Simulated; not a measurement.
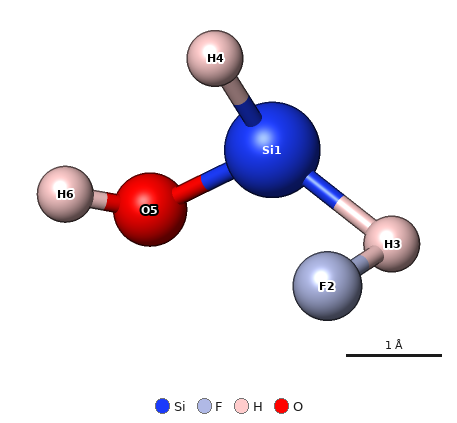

*The starting structure (ball-and-stick view, seen at a tilt; atoms are numbered from 1 in the order of the input).*

**Molecular dynamics of SiH3OF (part 1 of 3)**

The run: molecular dynamics of SiH3OF. Method and program: RKS B3LYP-D4/def2-SVP.

It belongs to a series of runs on one base structure; here: dynamics from the highest image of the converged band. Figures and captions count atoms from 1; the log counts them from 0 in places.

### Input
```yaml
crystal:
  periodic: [false, false, false]
  atoms:
    - { symbol: Si, position_ang: [0.188629, -0.067458, -0.333432] }
    - { symbol: F, position_ang: [1.082633, 0.078015, 1.446673] }
    - { symbol: H, position_ang: [1.654591, 0.051252, 0.419301] }
    - { symbol: H, position_ang: [-0.882279, 0.983547, -0.144509] }
    - { symbol: O, position_ang: [-0.612731, -1.52215, -0.324296] }
    - { symbol: H, position_ang: [-1.537244, -1.539205, -0.044336] }
basis:
  gaussian: { orbitals: def2-SVP }
hamiltonian:
  xc: b3lyp
  dispersion: d4
md:
  timestep: 0.5
  n_steps: 200
  ensemble: nve
  temperature: 300.0
  initial_velocities: maxwell_boltzmann
  seed: 3972
```

Run on 1 thread of AMD EPYC (Zen 5), 16 GiB of memory available, shared host.

Run as:
```bash
dft run input.yaml --threads 1 --pin off --max-ram 2048MiB --backend cpu --events-out ev --progress --plain --runs-dir out
```

### Log
```
Engine: dft, x86_64-unknown-linux-gnu
Functional definition: B3LYP
  parameter a0 = 0.2
  parameter ax = 0.72
  parameter ac = 0.81
  exchange = (1 - a0 - ax)*slater_x + ax*b88_x + a0*exact_x
  correlation = (1 - ac)*vwn_rpa_c + ac*lyp_c
620 factors; integrals over basis functions are off by at most 3.5e-4 eV
mean field evaluation 1: about -12678.3801 eV, gradient 5.5e1 eV
mean field evaluation 2: about -12662.4306 eV, gradient 1.1e2 eV
mean field evaluation 4: about -12683.6198 eV, gradient 1.5e0 eV
mean field evaluation 8: about -12683.6314 eV, gradient 3.3e-2 eV
mean field -12683.63144802 eV, -466.1148584407 hartree, gradient 1.4e-5 eV, S^2 0.000000; 0 other end points of the search recorded, 0 dependent functions left out
the calculation of the forces begins
reference -12683.63164057 eV, -466.1148655166 hartree; 17, 17 occupied and 44, 44 virtual orbitals, 620 factors
md step     0: t =     0.00 fs  T =   300.0 K  F+E_penalty+E_count = -12683.75490552 eV  E_kin = 0.155112 eV  conserved = -12683.59979352 eV  (24 SCF iters)
these checks for a lower state are left out or cut short: starts, cluster_reference, orbital_swaps, neighbouring_geometries, increment
620 factors; integrals over basis functions are off by at most 3.5e-4 eV
mean field evaluation 16: about -12683.6233 eV, gradient 8.1e-1 eV
mean field -12683.62914609 eV, -466.1147738461 hartree, gradient 4.7e-5 eV, S^2 0.000000; 0 other end points of the search recorded, 0 dependent functions left out
the calculation of the forces begins
reference -12683.62933927 eV, -466.1147809455 hartree; 17, 17 occupied and 44, 44 virtual orbitals, 620 factors
md step     1: t =     0.50 fs  T =   296.4 K  F+E_penalty+E_count = -12683.75298974 eV  E_kin = 0.153229 eV  conserved = -12683.59976049 eV  (24 SCF iters, 3 dispersion substeps)
[... from here on the SCF iterations and repeated set-up lines of each step are left out, up to the last step ...]
md step     2: t =     1.00 fs  T =   287.3 K  F+E_penalty+E_count = -12683.74821513 eV  E_kin = 0.148541 eV  conserved = -12683.59967392 eV  (25 SCF iters, 3 dispersion substeps)
md step     3: t =     1.50 fs  T =   275.4 K  F+E_penalty+E_count = -12683.74194185 eV  E_kin = 0.142379 eV  conserved = -12683.59956262 eV  (26 SCF iters, 3 dispersion substeps)
md step     4: t =     2.00 fs  T =   264.0 K  F+E_penalty+E_count = -12683.73593234 eV  E_kin = 0.136474 eV  conserved = -12683.59945805 eV  (25 SCF iters, 3 dispersion substeps)
md step     5: t =     2.50 fs  T =   256.2 K  F+E_penalty+E_count = -12683.73185274 eV  E_kin = 0.132470 eV  conserved = -12683.59938312 eV  (25 SCF iters, 3 dispersion substeps)
md step     6: t =     3.00 fs  T =   254.4 K  F+E_penalty+E_count = -12683.73089977 eV  E_kin = 0.131552 eV  conserved = -12683.59934746 eV  (25 SCF iters, 3 dispersion substeps)
md step     7: t =     3.50 fs  T =   259.7 K  F+E_penalty+E_count = -12683.73364608 eV  E_kin = 0.134299 eV  conserved = -12683.59934697 eV  (25 SCF iters, 3 dispersion substeps)
md step     8: t =     4.00 fs  T =   272.2 K  F+E_penalty+E_count = -12683.74011704 eV  E_kin = 0.140751 eV  conserved = -12683.59936602 eV  (25 SCF iters, 3 dispersion substeps)
md step     9: t =     4.50 fs  T =   291.4 K  F+E_penalty+E_count = -12683.75004070 eV  E_kin = 0.150653 eV  conserved = -12683.59938770 eV  (25 SCF iters, 3 dispersion substeps)
md step    10: t =     5.00 fs  T =   316.6 K  F+E_penalty+E_count = -12683.76312250 eV  E_kin = 0.163715 eV  conserved = -12683.59940756 eV  (25 SCF iters, 3 dispersion substeps)
md step    11: t =     5.50 fs  T =   347.5 K  F+E_penalty+E_count = -12683.77913625 eV  E_kin = 0.179690 eV  conserved = -12683.59944585 eV  (24 SCF iters, 3 dispersion substeps)
md step    12: t =     6.00 fs  T =   383.1 K  F+E_penalty+E_count = -12683.79764318 eV  E_kin = 0.198093 eV  conserved = -12683.59955019 eV  (24 SCF iters, 3 dispersion substeps)
md step    13: t =     6.50 fs  T =   420.8 K  F+E_penalty+E_count = -12683.81732369 eV  E_kin = 0.217548 eV  conserved = -12683.59977550 eV  (24 SCF iters, 3 dispersion substeps)
md step    14: t =     7.00 fs  T =   454.7 K  F+E_penalty+E_count = -12683.83524868 eV  E_kin = 0.235112 eV  conserved = -12683.60013680 eV  (24 SCF iters, 3 dispersion substeps)
md step    15: t =     7.50 fs  T =   476.3 K  F+E_penalty+E_count = -12683.84679420 eV  E_kin = 0.246244 eV  conserved = -12683.60054971 eV  (24 SCF iters, 3 dispersion substeps)
md step    16: t =     8.00 fs  T =   476.3 K  F+E_penalty+E_count = -12683.84704206 eV  E_kin = 0.246245 eV  conserved = -12683.60079694 eV  (24 SCF iters, 3 dispersion substeps)
md step    17: t =     8.50 fs  T =   451.5 K  F+E_penalty+E_count = -12683.83403208 eV  E_kin = 0.233438 eV  conserved = -12683.60059367 eV  (24 SCF iters, 3 dispersion substeps)
md step    18: t =     9.00 fs  T =   411.7 K  F+E_penalty+E_count = -12683.81267976 eV  E_kin = 0.212852 eV  conserved = -12683.59982777 eV  (24 SCF iters, 3 dispersion substeps)
md step    19: t =     9.50 fs  T =   380.9 K  F+E_penalty+E_count = -12683.79579813 eV  E_kin = 0.196942 eV  conserved = -12683.59885616 eV  (24 SCF iters, 3 dispersion substeps)
md step    20: t =    10.00 fs  T =   386.7 K  F+E_penalty+E_count = -12683.79836104 eV  E_kin = 0.199943 eV  conserved = -12683.59841780 eV  (25 SCF iters, 3 dispersion substeps)
md step    21: t =    10.50 fs  T =   440.7 K  F+E_penalty+E_count = -12683.82682934 eV  E_kin = 0.227871 eV  conserved = -12683.59895838 eV  (25 SCF iters, 3 dispersion substeps)
md step    22: t =    11.00 fs  T =   527.8 K  F+E_penalty+E_count = -12683.87300435 eV  E_kin = 0.272890 eV  conserved = -12683.60011461 eV  (25 SCF iters, 3 dispersion substeps)
md step    23: t =    11.50 fs  T =   615.3 K  F+E_penalty+E_count = -12683.91926148 eV  E_kin = 0.318153 eV  conserved = -12683.60110805 eV  (25 SCF iters, 3 dispersion substeps)
md step    24: t =    12.00 fs  T =   673.8 K  F+E_penalty+E_count = -12683.94987207 eV  E_kin = 0.348402 eV  conserved = -12683.60147019 eV  (25 SCF iters, 3 dispersion substeps)
md step    25: t =    12.50 fs  T =   690.7 K  F+E_penalty+E_count = -12683.95833307 eV  E_kin = 0.357101 eV  conserved = -12683.60123238 eV  (25 SCF iters, 3 dispersion substeps)
md step    26: t =    13.00 fs  T =   670.8 K  F+E_penalty+E_count = -12683.94747878 eV  E_kin = 0.346820 eV  conserved = -12683.60065884 eV  (25 SCF iters, 3 dispersion substeps)
md step    27: t =    13.50 fs  T =   630.1 K  F+E_penalty+E_count = -12683.92577321 eV  E_kin = 0.325780 eV  conserved = -12683.59999342 eV  (25 SCF iters, 3 dispersion substeps)
md step    28: t =    14.00 fs  T =   588.2 K  F+E_penalty+E_count = -12683.90352326 eV  E_kin = 0.304134 eV  conserved = -12683.59938889 eV  (25 SCF iters, 3 dispersion substeps)
md step    29: t =    14.50 fs  T =   563.5 K  F+E_penalty+E_count = -12683.89029729 eV  E_kin = 0.291355 eV  conserved = -12683.59894265 eV  (24 SCF iters, 3 dispersion substeps)
md step    30: t =    15.00 fs  T =   569.5 K  F+E_penalty+E_count = -12683.89319481 eV  E_kin = 0.294453 eV  conserved = -12683.59874176 eV  (25 SCF iters, 3 dispersion substeps)
md step    31: t =    15.50 fs  T =   612.1 K  F+E_penalty+E_count = -12683.91536854 eV  E_kin = 0.316492 eV  conserved = -12683.59887691 eV  (24 SCF iters, 3 dispersion substeps)
md step    32: t =    16.00 fs  T =   687.0 K  F+E_penalty+E_count = -12683.95463253 eV  E_kin = 0.355215 eV  conserved = -12683.59941794 eV  (25 SCF iters, 3 dispersion substeps)
md step    33: t =    16.50 fs  T =   777.9 K  F+E_penalty+E_count = -12684.00254456 eV  E_kin = 0.402187 eV  conserved = -12683.60035760 eV  (24 SCF iters, 3 dispersion substeps)
md step    34: t =    17.00 fs  T =   857.5 K  F+E_penalty+E_count = -12684.04487969 eV  E_kin = 0.443373 eV  conserved = -12683.60150637 eV  (24 SCF iters, 3 dispersion substeps)
md step    35: t =    17.50 fs  T =   894.9 K  F+E_penalty+E_count = -12684.06505549 eV  E_kin = 0.462692 eV  conserved = -12683.60236340 eV  (24 SCF iters, 3 dispersion substeps)
md step    36: t =    18.00 fs  T =   870.3 K  F+E_penalty+E_count = -12684.05212283 eV  E_kin = 0.449962 eV  conserved = -12683.60216120 eV  (24 SCF iters, 3 dispersion substeps)
md step    37: t =    18.50 fs  T =   795.6 K  F+E_penalty+E_count = -12684.01183734 eV  E_kin = 0.411356 eV  conserved = -12683.60048131 eV  (24 SCF iters, 3 dispersion substeps)
md step    38: t =    19.00 fs  T =   721.3 K  F+E_penalty+E_count = -12683.97122303 eV  E_kin = 0.372950 eV  conserved = -12683.59827279 eV  (24 SCF iters, 3 dispersion substeps)
md step    39: t =    19.50 fs  T =   707.4 K  F+E_penalty+E_count = -12683.96332575 eV  E_kin = 0.365748 eV  conserved = -12683.59757771 eV  (24 SCF iters, 3 dispersion substeps)
md step    40: t =    20.00 fs  T =   771.9 K  F+E_penalty+E_count = -12683.99824757 eV  E_kin = 0.399089 eV  conserved = -12683.59915826 eV  (24 SCF iters, 3 dispersion substeps)
md step    41: t =    20.50 fs  T =   872.9 K  F+E_penalty+E_count = -12684.05276567 eV  E_kin = 0.451340 eV  conserved = -12683.60142566 eV  (24 SCF iters, 3 dispersion substeps)
md step    42: t =    21.00 fs  T =   947.3 K  F+E_penalty+E_count = -12684.09237796 eV  E_kin = 0.489815 eV  conserved = -12683.60256343 eV  (23 SCF iters, 3 dispersion substeps)
md step    43: t =    21.50 fs  T =   958.7 K  F+E_penalty+E_count = -12684.09794572 eV  E_kin = 0.495701 eV  conserved = -12683.60224459 eV  (24 SCF iters, 3 dispersion substeps)
md step    44: t =    22.00 fs  T =   911.2 K  F+E_penalty+E_count = -12684.07224206 eV  E_kin = 0.471108 eV  conserved = -12683.60113360 eV  (24 SCF iters, 3 dispersion substeps)
md step    45: t =    22.50 fs  T =   834.1 K  F+E_penalty+E_count = -12684.03117460 eV  E_kin = 0.431256 eV  conserved = -12683.59991908 eV  (24 SCF iters, 3 dispersion substeps)
md step    46: t =    23.00 fs  T =   762.6 K  F+E_penalty+E_count = -12683.99328475 eV  E_kin = 0.394301 eV  conserved = -12683.59898391 eV  (25 SCF iters, 3 dispersion substeps)
md step    47: t =    23.50 fs  T =   724.9 K  F+E_penalty+E_count = -12683.97328107 eV  E_kin = 0.374791 eV  conserved = -12683.59848998 eV  (25 SCF iters, 3 dispersion substeps)
md step    48: t =    24.00 fs  T =   735.9 K  F+E_penalty+E_count = -12683.97901311 eV  E_kin = 0.380504 eV  conserved = -12683.59850901 eV  (25 SCF iters, 3 dispersion substeps)
md step    49: t =    24.50 fs  T =   795.0 K  F+E_penalty+E_count = -12684.01011838 eV  E_kin = 0.411044 eV  conserved = -12683.59907452 eV  (24 SCF iters, 3 dispersion substeps)
md step    50: t =    25.00 fs  T =   884.7 K  F+E_penalty+E_count = -12684.05757456 eV  E_kin = 0.457423 eV  conserved = -12683.60015167 eV  (24 SCF iters, 3 dispersion substeps)
md step    51: t =    25.50 fs  T =   973.0 K  F+E_penalty+E_count = -12684.10462253 eV  E_kin = 0.503091 eV  conserved = -12683.60153156 eV  (24 SCF iters, 3 dispersion substeps)
md step    52: t =    26.00 fs  T =  1021.1 K  F+E_penalty+E_count = -12684.13064271 eV  E_kin = 0.527971 eV  conserved = -12683.60267187 eV  (24 SCF iters, 3 dispersion substeps)
md step    53: t =    26.50 fs  T =  1000.7 K  F+E_penalty+E_count = -12684.12005937 eV  E_kin = 0.517376 eV  conserved = -12683.60268328 eV  (24 SCF iters, 3 dispersion substeps)
md step    54: t =    27.00 fs  T =   917.9 K  F+E_penalty+E_count = -12684.07551244 eV  E_kin = 0.474566 eV  conserved = -12683.60094647 eV  (24 SCF iters, 3 dispersion substeps)
md step    55: t =    27.50 fs  T =   825.7 K  F+E_penalty+E_count = -12684.02529082 eV  E_kin = 0.426931 eV  conserved = -12683.59836011 eV  (24 SCF iters, 3 dispersion substeps)
md step    56: t =    28.00 fs  T =   794.9 K  F+E_penalty+E_count = -12684.00830139 eV  E_kin = 0.410991 eV  conserved = -12683.59731015 eV  (24 SCF iters, 3 dispersion substeps)
md step    57: t =    28.50 fs  T =   853.0 K  F+E_penalty+E_count = -12684.03994078 eV  E_kin = 0.441021 eV  conserved = -12683.59892014 eV  (24 SCF iters, 3 dispersion substeps)
md step    58: t =    29.00 fs  T =   957.8 K  F+E_penalty+E_count = -12684.09665571 eV  E_kin = 0.495202 eV  conserved = -12683.60145324 eV  (24 SCF iters, 3 dispersion substeps)
md step    59: t =    29.50 fs  T =  1038.8 K  F+E_penalty+E_count = -12684.13987180 eV  E_kin = 0.537123 eV  conserved = -12683.60274830 eV  (24 SCF iters, 3 dispersion substeps)
md step    60: t =    30.00 fs  T =  1054.4 K  F+E_penalty+E_count = -12684.14757029 eV  E_kin = 0.545170 eV  conserved = -12683.60240015 eV  (24 SCF iters, 3 dispersion substeps)
md step    61: t =    30.50 fs  T =  1008.0 K  F+E_penalty+E_count = -12684.12238258 eV  E_kin = 0.521195 eV  conserved = -12683.60118776 eV  (24 SCF iters, 3 dispersion substeps)
md step    62: t =    31.00 fs  T =   931.2 K  F+E_penalty+E_count = -12684.08137922 eV  E_kin = 0.481480 eV  conserved = -12683.59989880 eV  (24 SCF iters, 3 dispersion substeps)
md step    63: t =    31.50 fs  T =   860.9 K  F+E_penalty+E_count = -12684.04405573 eV  E_kin = 0.445111 eV  conserved = -12683.59894475 eV  (24 SCF iters, 3 dispersion substeps)
md step    64: t =    32.00 fs  T =   825.5 K  F+E_penalty+E_count = -12684.02531096 eV  E_kin = 0.426832 eV  conserved = -12683.59847899 eV  (24 SCF iters, 3 dispersion substeps)
md step    65: t =    32.50 fs  T =   839.2 K  F+E_penalty+E_count = -12684.03246802 eV  E_kin = 0.433905 eV  conserved = -12683.59856319 eV  (24 SCF iters, 3 dispersion substeps)
md step    66: t =    33.00 fs  T =   899.0 K  F+E_penalty+E_count = -12684.06406930 eV  E_kin = 0.464842 eV  conserved = -12683.59922728 eV  (24 SCF iters, 3 dispersion substeps)
md step    67: t =    33.50 fs  T =   984.7 K  F+E_penalty+E_count = -12684.10953241 eV  E_kin = 0.509109 eV  conserved = -12683.60042328 eV  (24 SCF iters, 3 dispersion substeps)
md step    68: t =    34.00 fs  T =  1060.8 K  F+E_penalty+E_count = -12684.15038154 eV  E_kin = 0.548498 eV  conserved = -12683.60188332 eV  (24 SCF iters, 3 dispersion substeps)
md step    69: t =    34.50 fs  T =  1087.3 K  F+E_penalty+E_count = -12684.16512989 eV  E_kin = 0.562187 eV  conserved = -12683.60294291 eV  (24 SCF iters, 3 dispersion substeps)
md step    70: t =    35.00 fs  T =  1039.3 K  F+E_penalty+E_count = -12684.13999656 eV  E_kin = 0.537380 eV  conserved = -12683.60261703 eV  (24 SCF iters, 3 dispersion substeps)
md step    71: t =    35.50 fs  T =   933.5 K  F+E_penalty+E_count = -12684.08314504 eV  E_kin = 0.482680 eV  conserved = -12683.60046498 eV  (24 SCF iters, 3 dispersion substeps)
md step    72: t =    36.00 fs  T =   833.8 K  F+E_penalty+E_count = -12684.02901718 eV  E_kin = 0.431124 eV  conserved = -12683.59789308 eV  (24 SCF iters, 3 dispersion substeps)
md step    73: t =    36.50 fs  T =   809.8 K  F+E_penalty+E_count = -12684.01612745 eV  E_kin = 0.418681 eV  conserved = -12683.59744673 eV  (24 SCF iters, 3 dispersion substeps)
md step    74: t =    37.00 fs  T =   873.3 K  F+E_penalty+E_count = -12684.05110381 eV  E_kin = 0.451520 eV  conserved = -12683.59958401 eV  (24 SCF iters, 3 dispersion substeps)
md step    75: t =    37.50 fs  T =   967.7 K  F+E_penalty+E_count = -12684.10236464 eV  E_kin = 0.500341 eV  conserved = -12683.60202373 eV  (24 SCF iters, 3 dispersion substeps)
md step    76: t =    38.00 fs  T =  1023.1 K  F+E_penalty+E_count = -12684.13185996 eV  E_kin = 0.528996 eV  conserved = -12683.60286396 eV  (24 SCF iters, 3 dispersion substeps)
md step    77: t =    38.50 fs  T =  1008.9 K  F+E_penalty+E_count = -12684.12376802 eV  E_kin = 0.521619 eV  conserved = -12683.60214948 eV  (24 SCF iters, 3 dispersion substeps)
md step    78: t =    39.00 fs  T =   938.9 K  F+E_penalty+E_count = -12684.08623453 eV  E_kin = 0.485428 eV  conserved = -12683.60080623 eV  (24 SCF iters, 3 dispersion substeps)
md step    79: t =    39.50 fs  T =   849.1 K  F+E_penalty+E_count = -12684.03855887 eV  E_kin = 0.439001 eV  conserved = -12683.59955791 eV  (24 SCF iters, 3 dispersion substeps)
md step    80: t =    40.00 fs  T =   775.7 K  F+E_penalty+E_count = -12683.99979774 eV  E_kin = 0.401074 eV  conserved = -12683.59872417 eV  (24 SCF iters, 3 dispersion substeps)
md step    81: t =    40.50 fs  T =   743.9 K  F+E_penalty+E_count = -12683.98304496 eV  E_kin = 0.384639 eV  conserved = -12683.59840564 eV  (25 SCF iters, 3 dispersion substeps)
md step    82: t =    41.00 fs  T =   763.3 K  F+E_penalty+E_count = -12683.99329594 eV  E_kin = 0.394648 eV  conserved = -12683.59864787 eV  (25 SCF iters, 3 dispersion substeps)
md step    83: t =    41.50 fs  T =   826.0 K  F+E_penalty+E_count = -12684.02657016 eV  E_kin = 0.427092 eV  conserved = -12683.59947773 eV  (25 SCF iters, 3 dispersion substeps)
md step    84: t =    42.00 fs  T =   907.0 K  F+E_penalty+E_count = -12684.06974913 eV  E_kin = 0.468936 eV  conserved = -12683.60081269 eV  (24 SCF iters, 3 dispersion substeps)
md step    85: t =    42.50 fs  T =   967.5 K  F+E_penalty+E_count = -12684.10249515 eV  E_kin = 0.500225 eV  conserved = -12683.60226991 eV  (24 SCF iters, 3 dispersion substeps)
md step    86: t =    43.00 fs  T =   968.9 K  F+E_penalty+E_count = -12684.10396041 eV  E_kin = 0.500953 eV  conserved = -12683.60300743 eV  (24 SCF iters, 3 dispersion substeps)
```

The B3LYP-D4/def2-SVP dynamics run behind this (6 atoms in its input) took 1.8 min (wall time) on one thread of AMD EPYC 9R45 (Zen 5). The machine was shared with other jobs. The program was a development build.
